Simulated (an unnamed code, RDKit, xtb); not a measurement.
# C5H7F3S: ranking a sample of isomers

Which of a sample of isomers of C5H7F3S is the most stable in the gas at 298.15 K, and what are its properties? The sample is small against all isomers, and the most stable one of this formula need not be in it.

Plan: many cheap relaxations first (GFN2-xTB), then density-functional screening, relaxation at PBE0-D3(BJ)/def2-SVP, vibrations (at GFN2-xTB) and a final energy. The numbers are computed, not measured.

## Step 1: Candidates

Isomers were taken from a list of plausible structures; this is a sample, not all of them. That gives 14 candidates.

| label | SMILES | spin |
| --- | --- | --- |
| c031 | CCC(=S)CC(F)(F)F | singlet |
| c131 | C[C@@H]1S[C@@H]1CC(F)(F)F | singlet |
| c223 | C/C=C(/C)SC(F)(F)F | singlet |
| c335 | CC(F)(F)CC(=S)CF | singlet |
| c360 | CS/C=C(/CF)C(F)F | singlet |
| c367 | CCC(=S)[C@H](F)C(F)F | singlet |
| c532 | C=C(CC)SC(F)(F)F | singlet |
| c618 | FC(F)(F)[C@@H]1CCSC1 | singlet |
| c704 | CC1(SC(F)(F)F)CC1 | singlet |
| c743 | CCC[C@]1(F)SC1(F)F | singlet |
| c881 | C[C@H](S)CC(F)=C(F)F | singlet |
| c888 | C=C(SCC)C(F)(F)F | singlet |
| c964 | FC(F)(F)SCC1CC1 | singlet |
| c999 | C[C@@H]1C[C@@H](C(F)(F)F)S1 | singlet |

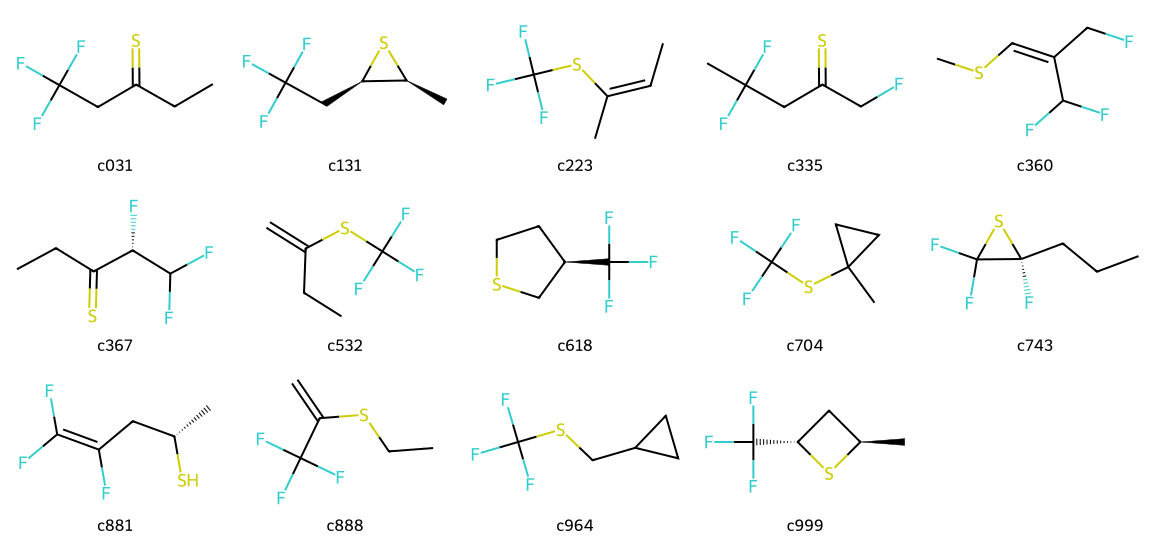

Structural formulas of the candidates.

Candidates are built by distance geometry, with a force field where one applies, in up to four conformers (letters a to d).

## Step 2: Search with GFN2-xTB

All 38 starts are relaxed the same way. One of them, c367b (taken from a list of plausible isomers, embedded by distance geometry and MMFF94), in full:

start.xyz reads:

```xyz
16
c367b
C      0.186111     1.192680     2.315000
C      0.188983    -0.059652     1.541423
C     -0.992473    -0.158971     0.587367
C     -2.280488    -0.784758     1.030776
C     -2.233801    -2.279964     0.872090
F     -2.500672    -0.463361     2.339373
F     -1.041875    -2.818771     1.502647
F     -2.176727    -2.669955    -0.431756
S     -0.846225     0.510635    -1.016726
H      0.233750     2.091721     1.706663
H     -0.769838     1.291741     2.922043
H      0.999922     1.190473     3.003475
H      1.171730    -0.185452     0.966897
H      0.145168    -0.932789     2.196383
H     -3.087855    -0.400044     0.422764
H     -3.065649    -2.771687     1.353791
```

Started as:

```
xtb start.xyz --gfn 2 --opt
```

Standard output, shortened:

```text
* xtb version 6.7.1
[...]
          :  # basis functions                  49          :
[...]
          :  # electrons                        54          :
[...]
          :  Hamiltonian                  GFN2-xTB          :
[...]
          :  net charge                          0          :
          :  unpaired electrons                  0          :
[...]
   *** convergence criteria satisfied after 11 iterations ***
[...]
   *** GEOMETRY OPTIMIZATION CONVERGED AFTER 15 ITERATIONS ***
[...]
   *** convergence criteria satisfied after 3 iterations ***
[...]
         ::                     SUMMARY                     ::
         :::::::::::::::::::::::::::::::::::::::::::::::::::::
         :: total energy             -31.693971240779 Eh    ::
         :: gradient norm              0.000631534776 Eh/a0 ::
         :: HOMO-LUMO gap              1.459484147483 eV    ::
         ::.................................................::
         :: SCC energy               -31.925094656937 Eh    ::
         :: -> isotropic ES            0.043547014495 Eh    ::
         :: -> anisotropic ES          0.000881923794 Eh    ::
         :: -> anisotropic XC         -0.007163489987 Eh    ::
         :: -> dispersion             -0.011947318231 Eh    ::
         :: repulsion energy           0.231123416158 Eh    ::
         :: add. restraining           0.000000000000 Eh    ::
         :: total charge               0.000000000000 e     ::
         :::::::::::::::::::::::::::::::::::::::::::::::::::::
[...]
        27        2.0000           -0.3794084             -10.3242 (HOMO)
        28                         -0.3257734              -8.8647 (LUMO)
[...]
     #   Z          covCN         q      C6AA      α(0)
     1   6          3.754    -0.100    22.472     6.760
     2   6          3.846    -0.056    21.553     6.604
     3   6          2.939     0.082    26.166     8.389
     4   6          3.726     0.130    18.561     6.151
     5   6          3.468     0.304    17.734     6.323
     6   9          0.785    -0.235    11.607     4.024
     7   9          0.787    -0.209    11.332     3.976
     8   9          0.787    -0.207    11.303     3.971
     9  16          1.087    -0.184   146.932    20.499
    10   1          0.925     0.052     2.299     2.371
    11   1          0.925     0.056     2.243     2.342
    12   1          0.925     0.056     2.247     2.344
    13   1          0.924     0.072     2.067     2.249
    14   1          0.924     0.070     2.082     2.256
[...]
     #   Z sym  total        # sym  WBO       # sym  WBO       # sym  WBO
 ---------------------------------------------------------------------------
     1   6      3.989 --    10      0.987    11      0.987    12      0.981
                             2      0.969
     2   6      3.990 --     3      1.048     1      0.969    13      0.965
                            14      0.959
     3   6      3.963 --     9      1.839     2      1.048     4      1.000
     4   6      3.904 --     3      1.000    15      0.948     6      0.937
                             5      0.935
     5   6      3.857 --     8      0.964     7      0.960    16      0.943
                             4      0.935
     6   9      1.019 --     4      0.937
     7   9      1.059 --     5      0.960
     8   9      1.062 --     5      0.964
     9  16      2.029 --     3      1.839
[...]
molecular dipole:
                 x           y           z       tot (Debye)
 q only:       -0.044       0.392       0.761
   full:       -0.248       0.248       0.948       2.570
molecular quadrupole (traceless):
[...]
          | TOTAL ENERGY              -31.693971240779 Eh   |
          | GRADIENT NORM               0.000631534776 Eh/α |
          | HOMO-LUMO GAP               1.459484147483 eV   |
           -------------------------------------------------
[...]
```

## Step 3: The minima found

38 of the 38 relaxations converged. 38 distinct structures remain, the lowest 22 here:

| label | start | SMILES after | spin | energy (kcal/mol) |
| --- | --- | --- | --- | --- |
| c618a | drawn | FC(F)(F)[C@@H]1CCSC1 | singlet | 0.0 |
| c618b | drawn | FC(F)(F)[C@@H]1CCSC1 | singlet | 1.1 |
| c999b | drawn | C[C@@H]1C[C@@H](C(F)(F)F)S1 | singlet | 12.6 |
| c999a | drawn | C[C@@H]1C[C@@H](C(F)(F)F)S1 | singlet | 12.6 |
| c131a | drawn | C[C@@H]1S[C@@H]1CC(F)(F)F | singlet | 13.2 |
| c131b | drawn | C[C@@H]1S[C@@H]1CC(F)(F)F | singlet | 14.3 |
| c031a | drawn | CCC(=S)CC(F)(F)F | singlet | 19.1 |
| c031b | drawn | CCC(=S)CC(F)(F)F | singlet | 19.3 |
| c335b | drawn | CC(F)(F)CC(=S)CF | singlet | 22.6 |
| c335a | drawn | CC(F)(F)CC(=S)CF | singlet | 23.3 |
| c335d | drawn | CC(F)(F)CC(=S)CF | singlet | 23.7 |
| c335c | drawn | CC(F)(F)CC(=S)CF | singlet | 25.5 |
| c743b | drawn | CCC[C@]1(F)SC1(F)F | singlet | 27.6 |
| c743a | drawn | CCC[C@]1(F)SC1(F)F | singlet | 27.8 |
| c743d | drawn | CCC[C@]1(F)SC1(F)F | singlet | 28.1 |
| c743c | drawn | CCC[C@]1(F)SC1(F)F | singlet | 28.3 |
| c704a | drawn | CC1(SC(F)(F)F)CC1 | singlet | 28.4 |
| c223a | drawn | C/C=C(/C)SC(F)(F)F | singlet | 29.2 |
| c888c | drawn | C=C(SCC)C(F)(F)F | singlet | 30.0 |
| c367b | drawn | CCC(=S)[C@H](F)C(F)F | singlet | 30.1 |
| c964b | drawn | FC(F)(F)SCC1CC1 | singlet | 30.4 |
| c964c | drawn | FC(F)(F)SCC1CC1 | singlet | 30.4 |

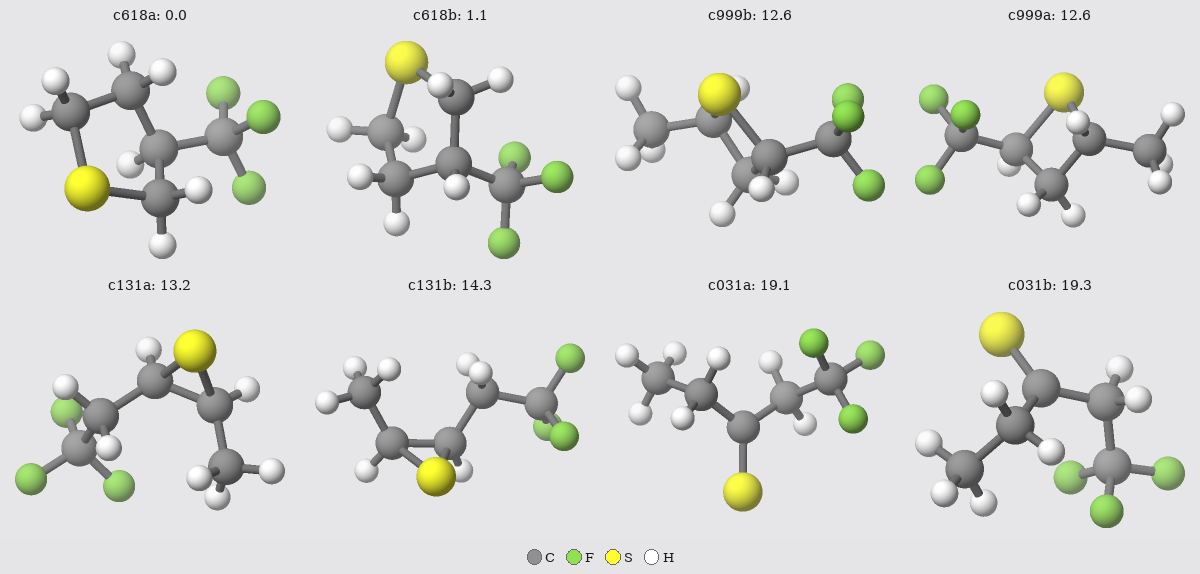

The 8 lowest minima that did not fall apart, with their GFN2-xTB energies in kcal/mol.

## Step 4: Single points on the low minima

A choice of the minima (the low ones first, few conformers of a pattern, up to a cap) and the lowest that fell apart get a single point at r2SCAN-D4/def2-SVP on the tight-binding geometry, and one at HF/STO-3G for comparison. The lowest singlets are also tried as triplets at the same geometry (label ending in t). Within 30 kcal/mol but not screened, among others: c335d, c335c, c743d, c743c. The first, c618a:

input.yaml reads:

```yaml
crystal:
  periodic: [false, false, false]
  atoms:
    - {symbol: C, position_ang: [-0.569890, 2.134232, 0.441672]}
    - {symbol: C, position_ang: [-1.117140, 0.852090, 1.045449]}
    - {symbol: C, position_ang: [-0.387875, 0.474043, 2.336202]}
    - {symbol: C, position_ang: [-0.904739, -0.904218, 2.708552]}
    - {symbol: C, position_ang: [-0.939357, -0.326903, 0.096765]}
    - {symbol: F, position_ang: [-0.710089, 3.177400, 1.273948]}
    - {symbol: F, position_ang: [0.735413, 2.054328, 0.148079]}
    - {symbol: F, position_ang: [-1.198203, 2.466367, -0.695967]}
    - {symbol: S, position_ang: [-1.094883, -1.825306, 1.134626]}
    - {symbol: H, position_ang: [-2.179982, 1.021048, 1.248934]}
    - {symbol: H, position_ang: [0.686532, 0.435511, 2.143639]}
    - {symbol: H, position_ang: [-0.576582, 1.194762, 3.131969]}
    - {symbol: H, position_ang: [-0.219664, -1.454715, 3.348689]}
    - {symbol: H, position_ang: [-1.883878, -0.853076, 3.184090]}
    - {symbol: H, position_ang: [0.054336, -0.324608, -0.353821]}
    - {symbol: H, position_ang: [-1.693286, -0.361766, -0.686548]}
basis:
  gaussian:
    orbitals: def2-SVP
hamiltonian:
  xc: r2scan
  dispersion: d4
scf:
  lower_state_search: "off"
```

Started as:

```
dft run input.yaml --threads 4 --pin off --max-ram 7830MiB --events-out events.jsonl --progress --plain --runs-dir runs
```

Standard output, shortened:

```text
Warning: RAYON_NUM_THREADS=4 ignored (pool sized by the plan → 4); use --threads N
Functional definition: r2SCAN
  name "r2SCAN"
[...]
1845 factors; their error is unknown
[...]
mean field -24265.06676223 eV, -891.7247560591 hartree, gradient 7.4e-6 eV, S^2 0.000000; 0 other end points of the search recorded, 0 dependent functions left out
reference -24265.06677102 eV, -891.7247563820 hartree; 40, 40 occupied and 125, 125 virtual orbitals, 1845 factors
Total energy: -24265.18130858 eV, -891.7289655597 hartree
Checks for a lower state left out: stability, starts, cluster_reference, orbital_swaps, neighbouring_geometries, increment
```

It took 2.9 s on 4 threads of Arm Neoverse V1, shared host; peak memory 0.24 GiB.

Relative energies in kcal/mol, each column from its lowest structure that stays in one piece:

| label | SMILES | spin | GFN2-xTB | HF/STO-3G | r2SCAN-D4/def2-SVP |
| --- | --- | --- | --- | --- | --- |
| c618a | FC(F)(F)[C@@H]1CCSC1 | singlet | 0.0 | 0.0 | 0.0 |
| c618b | FC(F)(F)[C@@H]1CCSC1 | singlet | 1.1 | 0.8 | 0.7 |
| c131a | C[C@@H]1S[C@@H]1CC(F)(F)F | singlet | 13.2 | 34.8 | 11.6 |
| c131b | C[C@@H]1S[C@@H]1CC(F)(F)F | singlet | 14.3 | 34.9 | 12.8 |
| c031b | CCC(=S)CC(F)(F)F | singlet | 19.3 | 47.5 | 14.5 |
| c999a | C[C@@H]1C[C@@H](C(F)(F)F)S1 | singlet | 12.6 | 18.9 | 14.5 |
| c999b | C[C@@H]1C[C@@H](C(F)(F)F)S1 | singlet | 12.6 | 18.7 | 14.7 |
| c031a | CCC(=S)CC(F)(F)F | singlet | 19.1 | 46.7 | 14.8 |
| c223a | C/C=C(/C)SC(F)(F)F | singlet | 29.2 | 42.1 | 24.8 |
| c335b | CC(F)(F)CC(=S)CF | singlet | 22.6 | 59.9 | 25.8 |
| c335a | CC(F)(F)CC(=S)CF | singlet | 23.3 | 58.5 | 25.9 |
| c704a | CC1(SC(F)(F)F)CC1 | singlet | 28.4 | 41.0 | 29.5 |
| c743a | CCC[C@]1(F)SC1(F)F | singlet | 27.8 | 42.1 | 32.3 |
| c743b | CCC[C@]1(F)SC1(F)F | singlet | 27.6 | 41.2 | 33.2 |
| c618at | FC(F)(F)[C@@H]1CCSC1 | triplet | – | – | 114.8 |
| c131at | C[C@@H]1S[C@@H]1CC(F)(F)F | triplet | – | – | 119.2 |

## Step 5: Relaxing the best candidates

4 candidates are relaxed at PBE0-D3(BJ)/def2-SVP (chosen among the lowest in one piece, one conformer a pattern). The first, c618a:

input.yaml: that of step 4 with these lines changed.

```diff
@@ -23,5 +23,7 @@
 hamiltonian:
-  xc: r2scan
-  dispersion: d4
+  xc: pbe0
+  dispersion: d3bj
 scf:
   lower_state_search: "off"
+relax:
+  f_tol: 0.006
```

Started as:

```
dft run input.yaml --threads 4 --pin off --max-ram 7830MiB --events-out events.jsonl --progress --plain --runs-dir runs
```

Standard output, shortened:

```text
Warning: RAYON_NUM_THREADS=4 ignored (pool sized by the plan → 4); use --threads N
[...]
Functional definition: PBE0
  name "PBE0"
[...]
1819 factors; integrals over basis functions are off by at most 3.0e-4 eV
[...]
mean field -24254.77490383 eV, -891.3465372389 hartree, gradient 6.6e-6 eV, S^2 0.000000; 0 other end points of the search recorded, 0 dependent functions left out
[...]
reference -24254.77492828 eV, -891.3465381375 hartree; 40, 40 occupied and 125, 125 virtual orbitals, 1819 factors
relax step   1: F+E_penalty+E_count = -24255.15492556 eV  Δ(F+E_penalty+E_count) = +0.000e0 eV  max|allowed force component| = 7.516e-1 eV/Å  Δτ_max = 0.0000 Å  (15 SCF iters, accepted)
[...]
relax step   5: F+E_penalty+E_count = -24255.18737279 eV  Δ(F+E_penalty+E_count) = -1.070e-4 eV  max|allowed force component| = 7.286e-3 eV/Å  Δτ_max = 0.0069 Å  (13 SCF iters, accepted)
[...]
Atom 7 at    -1.192561     2.433998    -0.703851 Å, force     0.000227    -0.001004     0.000338 eV/Å
Atom 8 at    -1.096527    -1.828571     1.130514 Å, force    -0.000379    -0.000439     0.001393 eV/Å
Atom 9 at    -2.160434     1.027174     1.240430 Å, force     0.001028     0.001475     0.000984 eV/Å
Atom 10 at     0.698676     0.428507     2.156360 Å, force    -0.001275    -0.000449     0.001263 eV/Å
Atom 11 at    -0.569372     1.202451     3.136522 Å, force     0.000302     0.000574     0.000770 eV/Å
Atom 12 at    -0.221954    -1.456006     3.364727 Å, force    -0.000067    -0.000039    -0.001771 eV/Å
Atom 13 at    -1.888843    -0.846991     3.206561 Å, force    -0.000356    -0.000112    -0.000689 eV/Å
Atom 14 at     0.046298    -0.318355    -0.394169 Å, force     0.001702    -0.000133    -0.001585 eV/Å
Atom 15 at    -1.713369    -0.341547    -0.688508 Å, force     0.000325    -0.000229     0.000432 eV/Å
Dipole moment:    -0.074821    -0.019739     0.283001 e Å
Checks for a lower state left out: stability, starts, cluster_reference, orbital_swaps, neighbouring_geometries, increment
```

Run time: 21 s. Hardware: 4 threads of Arm Neoverse V1, shared host; peak memory 0.52 GiB.

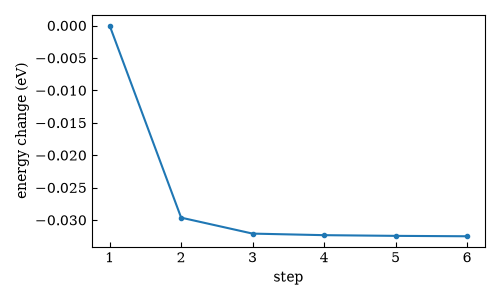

Energy along the run, all evaluated steps.

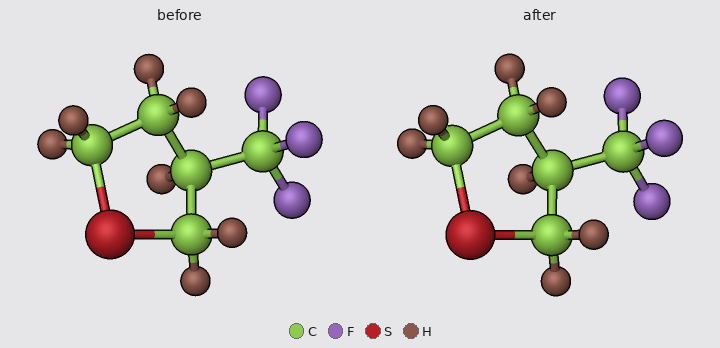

Before and after, at one scale.

After the run. Bond lengths: C1–C2 1.511 Å, C2–C3 1.526 Å, C3–C4 1.520 Å, C2–C5 1.526 Å, C1–F6 1.337 Å, C1–F7 1.338 Å, C1–F8 1.337 Å, C4–S9 1.832 Å, C5–S9 1.827 Å, C2–H10 1.103 Å, C3–H11 1.102 Å, C3–H12 1.100 Å, C4–H13 1.099 Å, C4–H14 1.101 Å, C5–H15 1.101 Å, C5–H16 1.098 Å. Some angles: C1–C2–C3 113.1°, C1–C2–C5 112.5°, C3–C2–C5 106.6°, C2–C1–F6 111.2°, C2–C1–F7 112.0°, C2–C1–F8 111.4°, F6–C1–F7 107.3°, F6–C1–F8 107.5°, F7–C1–F8 107.3°, C2–C3–C4 106.1°.

## Step 6: Ranking at PBE0-D3(BJ)/def2-SVP

| label | spin | r2SCAN-D4/def2-SVP (kcal/mol) | PBE0-D3(BJ)/def2-SVP, relaxed (kcal/mol) | time |
| --- | --- | --- | --- | --- |
| c618a | singlet | 0.0 | 0.0 | 21 s |
| c131a | singlet | 11.6 | 12.4 | 24 s |
| c999a | singlet | 14.5 | 14.2 | 27 s |
| c031b | singlet | 14.5 | 17.3 | 28 s |

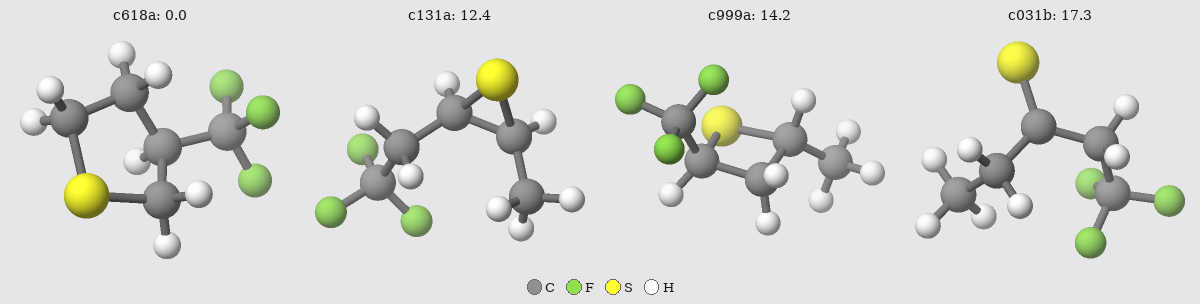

The relaxed structures, with energies at PBE0-D3(BJ)/def2-SVP in kcal/mol.

## Step 7: Harmonic analysis of the finalists

The lowest few in one piece go on as finalists (c031b drops out). In this search the thermal terms come from GFN2-xTB at its own nearest minimum. The first, c618a:

start.xyz reads:

```xyz
16
c618a
C     -0.567082     2.139371     0.440088
C     -1.090133     0.854620     1.038569
C     -0.387491     0.468744     2.337018
C     -0.910758    -0.909864     2.704955
C     -0.940957    -0.333341     0.092485
F     -0.747038     3.169283     1.273217
F      0.742260     2.069715     0.171359
F     -1.192561     2.433998    -0.703851
S     -1.096527    -1.828571     1.130514
H     -2.160434     1.027174     1.240430
H      0.698676     0.428507     2.156360
H     -0.569372     1.202451     3.136522
H     -0.221954    -1.456006     3.364727
H     -1.888843    -0.846991     3.206561
H      0.046298    -0.318355    -0.394169
H     -1.713369    -0.341547    -0.688508
```

Started as:

```
xtb start.xyz --gfn 2 --ohess tight
```

Standard output, shortened:

```text
* xtb version 6.7.1
[...]
          :  # basis functions                  49          :
[...]
          :  # electrons                        54          :
[...]
          :  Hamiltonian                  GFN2-xTB          :
[...]
          :  net charge                          0          :
          :  unpaired electrons                  0          :
[...]
   *** convergence criteria satisfied after 10 iterations ***
[...]
   *** GEOMETRY OPTIMIZATION CONVERGED AFTER 5 ITERATIONS ***
[...]
   *** convergence criteria satisfied after 3 iterations ***
[...]
         ::                     SUMMARY                     ::
         :::::::::::::::::::::::::::::::::::::::::::::::::::::
         :: total energy             -31.742000489887 Eh    ::
         :: gradient norm              0.000233035190 Eh/a0 ::
         :: HOMO-LUMO gap              3.829872913524 eV    ::
         ::.................................................::
         :: SCC energy               -31.960358370987 Eh    ::
         :: -> isotropic ES            0.044887578652 Eh    ::
         :: -> anisotropic ES          0.000713941292 Eh    ::
         :: -> anisotropic XC         -0.007993632134 Eh    ::
         :: -> dispersion             -0.012254052513 Eh    ::
         :: repulsion energy           0.218357881099 Eh    ::
         :: add. restraining           0.000000000000 Eh    ::
         :: total charge               0.000000000000 e     ::
         :::::::::::::::::::::::::::::::::::::::::::::::::::::
[...]
        27        2.0000           -0.3711005             -10.0982 (HOMO)
        28                         -0.2303553              -6.2683 (LUMO)
[...]
molecular dipole:
                 x           y           z       tot (Debye)
 q only:       -0.216      -0.498       0.699
   full:       -0.211      -0.116       0.762       2.031
molecular quadrupole (traceless):
[...]
          | TOTAL ENERGY              -31.742000489889 Eh   |
          | TOTAL ENTHALPY            -31.617264699056 Eh   |
          | TOTAL FREE ENERGY         -31.661547120411 Eh   |
          | GRADIENT NORM               0.000232991803 Eh/α |
[...]
```

## Step 8: Zero-point energy and free-energy terms

As xtb prints them, at 298.15 K, with its own treatment of low modes:

| label | SMILES | spin | lowest mode (cm⁻¹) | zero-point (kcal/mol) | G − E (kcal/mol) |
| --- | --- | --- | --- | --- | --- |
| c618a | FC(F)(F)[C@@H]1CCSC1 | singlet | 57 | 72.2 | 50.5 |
| c131a | C[C@@H]1S[C@@H]1CC(F)(F)F | singlet | 40 | 71.1 | 48.9 |
| c999a | C[C@@H]1C[C@@H](C(F)(F)F)S1 | singlet | 47 | 71.4 | 49.5 |

(Continued in part 2 of 2.)
